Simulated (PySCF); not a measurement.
# One shape, several levels: doublet C2H7NSi+

Aim: a comparison of 3 runs (UBLYP/def2-SVP, USVWN5/def2-SVP, UTPSS/def2-SVP) of doublet C2H7NSi+. 

The calculation is run with PySCF 2.14.0.

## (1) The molecule

C2H7NSi+ has 11 atoms, charge +1, and is taken as a doublet. As SMILES of the parent species, `NC1C[SiH2]1`. The shape is that of a PBE0-D4/def2-TZVP optimisation. This is one conformer, not always the lowest. That shape belongs to the parent species and isn't relaxed for this state.

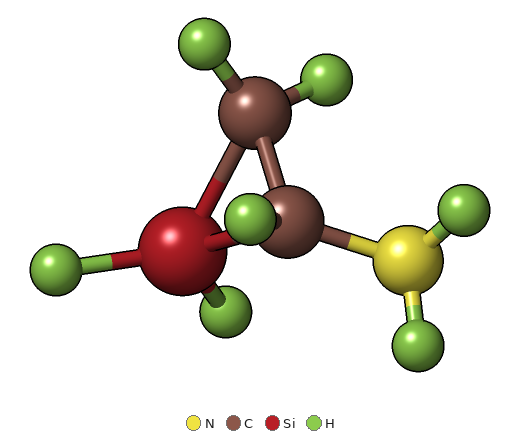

Viewed from a chosen angle; nitrogen yellow, carbon brown, silicon red, hydrogen green.

## (2) A single-point energy at UBLYP/def2-SVP (run 1)

run.py reads:

```python
from pyscf import gto, dft

mol = gto.Mole()
mol.atom = '''
N       -1.337200       0.826100      -0.314200
C        0.048100       0.587400      -0.015100
C        0.296100      -0.519700       1.025200
Si       0.845000      -0.955900      -0.685100
H       -1.450400       1.288300      -1.206000
H       -1.774000       1.401500       0.397500
H        0.701400       1.454200       0.118600
H        1.025100      -0.311700       1.801300
H       -0.607900      -0.997000       1.390600
H        2.288700      -0.939900      -1.005500
H        0.030300      -1.890100      -1.486800
'''
mol.spin = 1
mol.max_memory = 1860
mol.basis = 'def2-svp'
mol.charge = 1
mol.verbose = 4
mol.build()

calc0 = dft.UKS(mol, xc='blyp')
calc0.conv_tol = 1e-10
calc0.grids.level = 5
calc0.kernel()
if not calc0.converged:
    calc0 = calc0.newton().run(calc0.mo_coeff, calc0.mo_occ)

etot = calc0.e_tot
print('E = %.10f Eh' % etot)
```

On the command line:

```bash
$ OMP_NUM_THREADS=1 python run.py
```

Output:

```text
PySCF version 2.14.0

[... 62 lines left out ...]
WARN: HOMO -0.262561193293453 >= LUMO -0.262561193293455
[... 54 lines left out ...]
converged SCF energy = -424.047800260243  <S^2> = 0.75150237  2S+1 = 2.0015018
E = -424.0478002602 Eh
```

Run time: 49 s. Hardware: 1 thread of Arm Neoverse V2, shared host; peak memory 0.51 GiB.

## (3) The energy at USVWN5/def2-SVP (run 2)

job.py reads:

```python
from pyscf import gto, dft

mol = gto.Mole()
mol.atom = [
    ('N', (-1.337200, 0.826100, -0.314200)),
    ('C', (0.048100, 0.587400, -0.015100)),
    ('C', (0.296100, -0.519700, 1.025200)),
    ('Si', (0.845000, -0.955900, -0.685100)),
    ('H', (-1.450400, 1.288300, -1.206000)),
    ('H', (-1.774000, 1.401500, 0.397500)),
    ('H', (0.701400, 1.454200, 0.118600)),
    ('H', (1.025100, -0.311700, 1.801300)),
    ('H', (-0.607900, -0.997000, 1.390600)),
    ('H', (2.288700, -0.939900, -1.005500)),
    ('H', (0.030300, -1.890100, -1.486800)),
]
mol.verbose = 4
mol.charge = 1
mol.max_memory = 1860
mol.basis = 'def2-svp'
mol.spin = 1
mol.build()

calc0 = dft.UKS(mol)
calc0.xc = 'svwn'
calc0.grids.level = 5
calc0.conv_tol = 1e-10
calc0.kernel()
if not calc0.converged:
    calc0 = calc0.newton().run(calc0.mo_coeff, calc0.mo_occ)

energy = calc0.e_tot
print('Final energy', energy)
```

On the command line:

```bash
$ OMP_NUM_THREADS=1 python job.py
```

Output:

```text
PySCF version 2.14.0

[... 111 lines left out ...]
converged SCF energy = -421.759281632297  <S^2> = 0.75097206  2S+1 = 2.0009718
Final energy -421.7592816322967
```

Wall time 30 s (1 thread of Arm Neoverse V2, shared host); peak memory 0.32 GiB.

## (4) A single-point energy at UTPSS/def2-SVP (run 3)

run.py reads:

```python
from pyscf import gto, dft

system = gto.M(
    atom='''
N     -2.526942     1.561103    -0.593752
C      0.090896     1.110025    -0.028535
C      0.559548    -0.982091     1.937347
Si     1.596819    -1.806389    -1.294651
H     -2.740859     2.434534    -2.279010
H     -3.352374     2.648451     0.751166
H      1.325454     2.748040     0.224122
H      1.937158    -0.589028     3.403964
H     -1.148765    -1.884057     2.627853
H      4.325016    -1.776154    -1.900120
H      0.057259    -3.571771    -2.809645
''',
    basis='def2-svp',
    charge=1,
    max_memory=1860,
    verbose=3,
    unit='bohr',
    spin=1,
)

ks = dft.UKS(system, xc='tpss')
ks.conv_tol = 1e-10
ks.grids.level = 5
ks.kernel()
if not ks.converged:
    ks = ks.newton().run(ks.mo_coeff, ks.mo_occ)

e_final = ks.e_tot
print(f'total energy: {e_final:.8f} hartree')
```

On the command line:

```bash
$ OMP_NUM_THREADS=1 python run.py
```

Output:

```text
converged SCF energy = -424.174058123434  <S^2> = 0.7522064  2S+1 = 2.0022052
total energy: -424.17405812 hartree
```

Run time: 2 min. Hardware: 1 thread of Arm Neoverse V2, shared host; peak memory 0.55 GiB.

## (5) Overview of the runs

```
run            level  energy (Eh)  HOMO energy (eV)  LUMO energy (eV)   ⟨S²⟩  wall time
  1   UBLYP/def2-SVP  -424.047800            -11.85            -11.06  0.752       49 s
  2  USVWN5/def2-SVP  -421.759282            -12.02            -11.38  0.751       30 s
  3   UTPSS/def2-SVP  -424.174058            -12.16            -11.16  0.752      2 min
```

## (6) What came out

| quantity | value |
| --- | --- |
| run 3: total energy | -424.17406 Eh |
| run 3: HOMO energy (highest over α and β) | -12.16 eV |
| run 3: LUMO energy (lowest over α and β) | -11.16 eV |
| run 3: ⟨S²⟩ | 0.752 |

What this shows: Totals of different functionals can't be ranked against each other. All runs together took 3.3 min, the longest 2 min.
